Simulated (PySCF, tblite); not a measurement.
# GeH₁₀O₂Si₃, a small molecule taken as a stand-in for a surface group: NMR shifts, core binding energies and electronic excitations, part 2 of 2

tblite 0.8.0 and PySCF 2.14.0. Atoms count from 0, parts from 1. Earlier steps stand in the parts before.

## 5. Core-electron binding energies: SCAN, X2C

Job settings and geometry (Å):

```
{"job": {"kind": "xps", "holes": 5}, "charge": 0, "multiplicity": 1}
Ge     0.521778     0.217205    -0.150263
Si     2.404285    -0.426947     1.174190
Si    -0.785428     2.118381     0.471872
O     -0.491475    -1.260535    -0.137515
Si    -1.996218    -1.632125    -0.730773
O      0.969417     0.539213    -1.849172
H      3.356853     0.717366     1.301603
H      3.098822    -1.574145     0.513947
H      1.938259    -0.836449     2.532466
H     -1.782603     2.431725    -0.592498
H     -1.489744     1.813001     1.753721
H      0.122640     3.286550     0.677608
H     -1.923795    -2.081755    -2.154228
H     -2.898056    -0.436668    -0.655784
H     -2.575883    -2.730499     0.095363
H      1.519665    -0.155711    -2.228423
```

Method: delta-SCF UKS SCAN, pcX-2 on the ionised atom, pcseg-1 elsewhere, spin-free X2C.

The program printed:

```text
ground state, core basis on atom 1 (Si), 201 functions
  cycle   1  E = -3120.51173592  |g| = 9.85e-01
  cycle   2  E = -3119.61007284  |g| = 2.26e+00
  cycle   3  E = -3120.69581865  |g| = 1.33e-01
  cycle   4  E = -3120.69947992  |g| = 8.99e-02
  cycle   5  E = -3120.70122093  |g| = 4.49e-02
  cycle   6  E = -3120.70164946  |g| = 8.20e-03
  cycle   7  E = -3120.70166430  |g| = 1.56e-03
  cycle   8  E = -3120.70166490  |g| = 5.53e-04
  cycle   9  E = -3120.70166282  |g| = 8.59e-05
  E(ground) = -3120.89363275 Eh
hole in Si 2p of atom 1
  cycle   1  E = -3116.42284379  |g| = 1.23e+00
  cycle   2  E = -3115.92637910  |g| = 1.32e+00
  cycle   3  E = -3116.62826956  |g| = 4.89e-01
  cycle   4  E = -3116.73987505  |g| = 2.43e-01
  cycle   5  E = -3116.75784561  |g| = 9.34e-02
  cycle   6  E = -3116.76259578  |g| = 3.59e-02
  cycle   7  E = -3116.76307896  |g| = 1.42e-02
  cycle   8  E = -3116.76316233  |g| = 3.02e-03
  cycle   9  E = -3116.76317015  |g| = 5.20e-04
  cycle  10  E = -3116.76316909  |g| = 2.01e-04
  E(ion) = -3116.96671502 Eh   <S^2> = 0.7530   hole on atom = 1.002   binding energy = 106.857 eV
  2p3/2 = 106.644 eV   2p1/2 = 107.267 eV
ground state, core basis on atom 2 (Si), 201 functions
  cycle   1  E = -3120.70157444  |g| = 2.87e-01
  cycle   2  E = -3120.70167004  |g| = 3.27e-02
  cycle   3  E = -3120.70164716  |g| = 2.58e-02
  cycle   4  E = -3120.70175415  |g| = 1.48e-02
  cycle   5  E = -3120.70179522  |g| = 1.71e-03
  cycle   6  E = -3120.70179913  |g| = 6.86e-04
  cycle   7  E = -3120.70180076  |g| = 1.23e-04
  E(ground) = -3120.89357846 Eh
hole in Si 2p of atom 2
  cycle   1  E = -3116.42450750  |g| = 1.23e+00
  cycle   2  E = -3116.18931985  |g| = 1.16e+00
  cycle   3  E = -3116.67691772  |g| = 3.95e-01
  cycle   4  E = -3116.74363442  |g| = 2.27e-01
  cycle   5  E = -3116.76018955  |g| = 8.33e-02
  cycle   6  E = -3116.76353172  |g| = 3.45e-02
  cycle   7  E = -3116.76400161  |g| = 8.82e-03
  cycle   8  E = -3116.76403905  |g| = 2.40e-03
  cycle   9  E = -3116.76403810  |g| = 3.81e-04
  E(ion) = -3116.96748537 Eh   <S^2> = 0.7531   hole on atom = 1.002   binding energy = 106.834 eV
  2p3/2 = 106.620 eV   2p1/2 = 107.243 eV
ground state, core basis on atom 3 (O), 190 functions
  cycle   1  E = -3120.64470425  |g| = 1.13e-01
  cycle   2  E = -3120.64118658  |g| = 1.54e-01
  cycle   3  E = -3120.64497328  |g| = 5.94e-02
  cycle   4  E = -3120.64557771  |g| = 1.37e-02
  cycle   5  E = -3120.64562214  |g| = 4.05e-03
  cycle   6  E = -3120.64562504  |g| = 5.71e-04
  cycle   7  E = -3120.64562453  |g| = 1.05e-04
  E(ground) = -3120.87543656 Eh
hole in O 1s of atom 3
  cycle   1  E = -3100.05334992  |g| = 2.24e+00
  cycle   2  E = -3099.34416063  |g| = 2.33e+00
  cycle   3  E = -3100.78211315  |g| = 5.64e-01
  cycle   4  E = -3100.74748913  |g| = 6.16e-01
  cycle   5  E = -3100.90476403  |g| = 1.07e-01
  cycle   6  E = -3100.90980193  |g| = 3.05e-02
  cycle   7  E = -3100.91045730  |g| = 6.61e-03
  cycle   8  E = -3100.91047857  |g| = 2.01e-03
  cycle   9  E = -3100.91047808  |g| = 7.01e-04
  cycle  10  E = -3100.91047791  |g| = 1.71e-04
  E(ion) = -3101.14114985 Eh   <S^2> = 0.7636   hole on atom = 1.000   binding energy = 536.997 eV
ground state, core basis on atom 4 (Si), 201 functions
  cycle   1  E = -3120.70833357  |g| = 3.08e-01
  cycle   2  E = -3120.70060157  |g| = 2.31e-01
  cycle   3  E = -3120.70017388  |g| = 2.29e-01
  cycle   4  E = -3120.71045952  |g| = 2.87e-02
  cycle   5  E = -3120.71060210  |g| = 1.16e-02
  cycle   6  E = -3120.71062719  |g| = 1.32e-03
  cycle   7  E = -3120.71063100  |g| = 3.05e-04
  E(ground) = -3120.90254220 Eh
hole in Si 2p of atom 4
  cycle   1  E = -3116.43192465  |g| = 1.23e+00
  cycle   2  E = -3115.28945010  |g| = 1.49e+00
  cycle   3  E = -3116.51201909  |g| = 6.37e-01
  cycle   4  E = -3116.72606361  |g| = 2.38e-01
  cycle   5  E = -3116.73900128  |g| = 1.90e-01
  cycle   6  E = -3116.75270588  |g| = 4.93e-02
  cycle   7  E = -3116.75389243  |g| = 1.66e-02
  cycle   8  E = -3116.75400011  |g| = 5.63e-03
  cycle   9  E = -3116.75401285  |g| = 1.07e-03
  cycle  10  E = -3116.75401294  |g| = 2.70e-04
  E(ion) = -3116.95803647 Eh   <S^2> = 0.7515   hole on atom = 1.003   binding energy = 107.335 eV
  2p3/2 = 107.093 eV   2p1/2 = 107.718 eV
ground state, core basis on atom 5 (O), 190 functions
  cycle   1  E = -3120.64282470  |g| = 1.03e-01
  cycle   2  E = -3120.64154373  |g| = 9.78e-02
  cycle   3  E = -3120.64242252  |g| = 7.04e-02
  cycle   4  E = -3120.64331491  |g| = 1.04e-02
  cycle   5  E = -3120.64333846  |g| = 4.60e-03
  cycle   6  E = -3120.64334356  |g| = 4.80e-04
  E(ground) = -3120.87342648 Eh
hole in O 1s of atom 5
  cycle   1  E = -3100.04123760  |g| = 2.22e+00
  cycle   2  E = -3097.61399776  |g| = 2.65e+00
  cycle   3  E = -3100.54990421  |g| = 7.78e-01
  cycle   4  E = -3100.68358891  |g| = 6.83e-01
  cycle   5  E = -3100.85453115  |g| = 2.46e-01
  cycle   6  E = -3100.87941606  |g| = 4.63e-02
  cycle   7  E = -3100.88082747  |g| = 1.28e-02
  cycle   8  E = -3100.88093342  |g| = 3.59e-03
  cycle   9  E = -3100.88094161  |g| = 1.19e-03
  cycle  10  E = -3100.88094356  |g| = 3.56e-04
  E(ion) = -3101.11257492 Eh   <S^2> = 0.7631   hole on atom = 1.000   binding energy = 537.720 eV
```

It took 58 s on 1 thread of Arm Neoverse V1, shared host; peak memory 0.75 GiB.

Binding energies by hole, beside the orbital energy of the ground state; the difference holds orbital relaxation and, for a density functional, its self-interaction error:

| hole | stands for | environment | ΔSCF (eV; 2p as the shell's mean) | −ε (eV) | ⟨S²⟩ |
| --- | --- | --- | --- | --- | --- |
| Si2p on Si1 | Si1 | silicon bonded to Ge, 3 H | 106.85 | 96.5 | 0.753 |
| Si2p on Si2 | Si2 | silicon bonded to Ge, 3 H | 106.83 | 96.5 | 0.753 |
| O1s on O3 | O3 | oxygen bonded to Ge, Si | 537.00 | 516.3 | 0.764 |
| Si2p on Si4 | Si4 | silicon bonded to O, 3 H | 107.30 | 96.5 | 0.752 |
| O1s on O5 | O5 | oxygen bonded to Ge, H | 537.72 | 516.6 | 0.763 |

With the spin-orbit splitting: Si1 2p3/2 106.64, 2p1/2 107.27 eV; Si2 2p3/2 106.62, 2p1/2 107.24 eV; Si4 2p3/2 107.09, 2p1/2 107.72 eV. The table gives each 2p level as the mean over the whole 2p shell (two parts 2p3/2, one part 2p1/2), which differs a little from the single hole in the log.

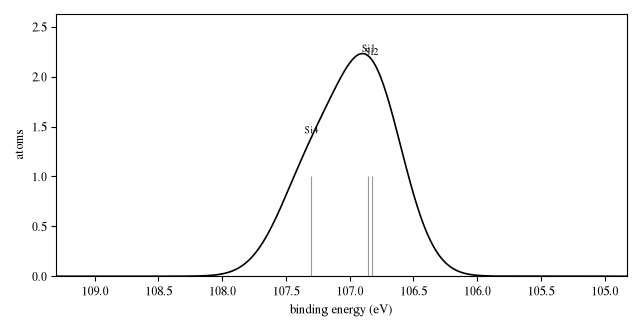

The Si2p photoelectron lines, weighted by the number of atoms. Lines are broadened to a width of 0.60 eV (Gaussian).

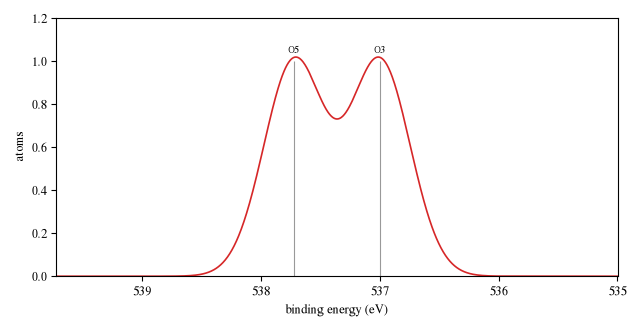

The O1s photoelectron lines, weighted by the number of atoms. Lines are broadened to a width of 0.60 eV (Gaussian).

## 6. Excited states and response: CAM-B3LYP/def2-SVPD

Settings changed since step 5:

```diff
@@ -1,2 +1,2 @@
-{"job": {"kind": "xps", "holes": 5}, "charge": 0, "multiplicity": 1}
+{"job": {"kind": "uv", "xc": "CAM-B3LYP", "basis": "def2-SVPD", "nstates": 6, "ntriplets": 2, "ip": true}, "charge": 0, "multiplicity": 1}
 Ge     0.521778     0.217205    -0.150263
```

Method: TDDFT CAM-B3LYP/def2-SVPD, vertical, gas phase, core orbitals frozen in the response.

The program printed:

```text
coarse grid: 61736 points
cycle   1  E = -3101.2515864819  dE = -5.594e-01  |g| = 1.079e+00  |ddm| = 4.693e+00
cycle   2  E = -3100.9880591731  dE =  2.635e-01  |g| = 1.620e+00  |ddm| = 3.406e+00
cycle   3  E = -3101.4673344961  dE = -4.793e-01  |g| = 9.150e-02  |ddm| = 1.949e+00
cycle   4  E = -3101.4685933340  dE = -1.259e-03  |g| = 5.898e-02  |ddm| = 2.432e-01
cycle   5  E = -3101.4690772720  dE = -4.839e-04  |g| = 1.478e-02  |ddm| = 7.929e-02
cycle   6  E = -3101.4691163538  dE = -3.908e-05  |g| = 5.598e-03  |ddm| = 2.401e-02
cycle   7  E = -3101.4691221978  dE = -5.844e-06  |g| = 8.373e-04  |ddm| = 9.024e-03
final grid: 124952 points
cycle   8  E = -3101.4690837636  dE = -1.341e-07  |g| = 9.886e-04  |ddm| = 5.028e-03
cycle   9  E = -3101.4690835766  dE =  1.870e-07  |g| = 1.436e-03  |ddm| = 2.661e-03
cycle  10  E = -3101.4690839416  dE = -3.650e-07  |g| = 1.164e-04  |ddm| = 1.469e-03
cycle  11  E = -3101.4690839437  dE = -2.118e-09  |g| = 2.637e-05  |ddm| = 1.668e-04
cycle  12  E = -3101.4690839440  dE = -2.829e-10  |g| = 1.200e-05  |ddm| = 9.288e-05
converged SCF energy = -3101.4690839440

Static polarisability (au): isotropic 125.730, principal 109.352 126.156 141.682

Singlet excitations
state   eV       nm        f      main configurations
  1   5.9435    208.6   0.03847   H->L 0.92
  2   6.1614    201.2   0.00796   H->L+1 0.68, H->L+2 0.23
  3   6.8869    180.0   0.28378   H->L+2 0.60, H->L+1 0.21
  4   7.0297    176.4   0.42476   H->L+3 0.82
  5   7.0688    175.4   0.01702   H-1->L 0.42, H-1->L+2 0.31, H-1->L+1 0.12
  6   7.1858    172.5   0.02616   H-2->L 0.67

Triplet excitations (Tamm-Dancoff, eV): 5.3074 5.5903
Vertical ionisation energy (delta-SCF) = 9.4638 eV
```

Run time: 3.7 min. Hardware: 1 thread of Arm Neoverse V1, shared host; peak memory 1.4 GiB.

The orbitals next to the gap, with their largest atomic shares:

| orbital | eV | atoms |
| --- | --- | --- |
| HOMO−3 | -10.82 | O5 26 %, Si4 17 %, H13 15 % |
| HOMO−2 | -10.15 | O5 27 %, O3 25 %, Si4 14 % |
| HOMO−1 | -9.95 | O3 39 %, Si4 19 %, H12 16 % |
| HOMO | -8.86 | Ge0 24 %, Si1 19 %, Si2 19 % |
| LUMO | 0.22 | Ge0 23 %, Si1 17 %, Si2 16 % |
| LUMO+1 | 0.51 | Ge0 19 %, Si1 19 %, Si2 15 % |
| LUMO+2 | 0.61 | Si1 18 %, Si2 16 %, Ge0 13 % |

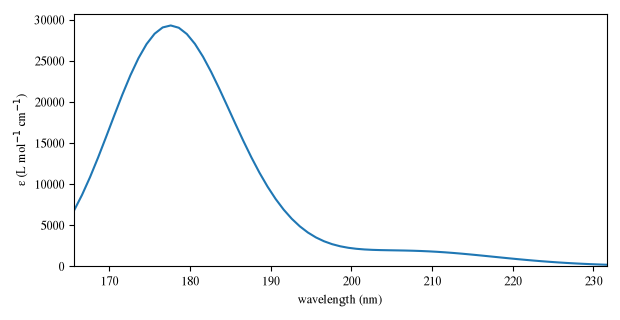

Absorption spectrum: each of the 6 states is a Gaussian band of 0.4 eV half-width at 1/e. Beyond the last state computed it falls off for lack of states.

Further results of this job:

| property | computed |
| --- | --- |
| dipole moment (D) | 1.18 |
| polarisability (Å³) | 18.63 |
| HOMO–LUMO gap (eV) | 9.08 |
| −ε(HOMO) (eV) | 8.86 |

## 7. Results

The summary covers parts 1 to 2.

```
                                 quantity                                                           value
                              point group                                                              C1
     rotational constants (main isotopes)                                            1.39, 0.96, 0.74 GHz
    1H shifts against TMS (PBE0/pcSseg-1)  5.07, 5.02, 4.94, 4.08, 3.65, 3.63, 3.63, 3.56, 3.52, 1.47 ppm
73Ge shifts against GeMe4 (PBE0/pcSseg-1)                                                         101 ppm
  29Si shifts against TMS (PBE0/pcSseg-1)                                        -34.7, -99.6, -101.9 ppm
   17O shifts against H2O (PBE0/pcSseg-1)                                                  74.1, 58.8 ppm
        Si2p binding energies, SCAN/pcX-2                           Si4 107.30, Si1 106.85, Si2 106.83 eV
         O1s binding energies, SCAN/pcX-2                                         O5 537.72, O3 537.00 eV
     lowest singlet (CAM-B3LYP/def2-SVPD)                                     5.94 eV (209 nm), f = 0.038
 brightest single state of those computed                                     state 4, 7.03 eV, f = 0.425
                           lowest triplet                                                         5.31 eV
        vertical ionisation energy (ΔSCF)                                                         9.46 eV
```

In words: Over 16 steps the energy fell by 0.337 eV; of the close pairs, Si2–H9 changed most, 1.439 to 1.492 Å (PBE0/def2-SVP). At PBE0/pcSseg-1: The widest tensor belongs to O3: span 184 ppm, with a paramagnetic part of -130 ppm. Si4 (silicon bonded to O, 3 H) binds its Si2p electron 0.47 eV more tightly than Si2 (silicon bonded to Ge, 3 H). The O1s levels kept as sound span 0.72 eV, from O3 (oxygen bonded to Ge, Si) up to O5 (oxygen bonded to Ge, H). The first singlet state (HOMO→LUMO 0.92) lies at 5.94 eV and is weak; of the 6 states computed, the strongest absorption comes from state 4 at 7.03 eV. The lowest triplet lies 0.64 eV below the lowest singlet (triplets in Tamm-Dancoff, singlets in full TDDFT). The orbital energy would give 8.86 eV for ionisation, ΔSCF gives 9.46 eV. Spin-orbit coupling is left out, which matters for shieldings and couplings at and beside the heavy atoms. A capped cluster stands for the solid here, so long-range fields and strain are missing, and bands or shifts of the capping hydrogens have no counterpart in it.
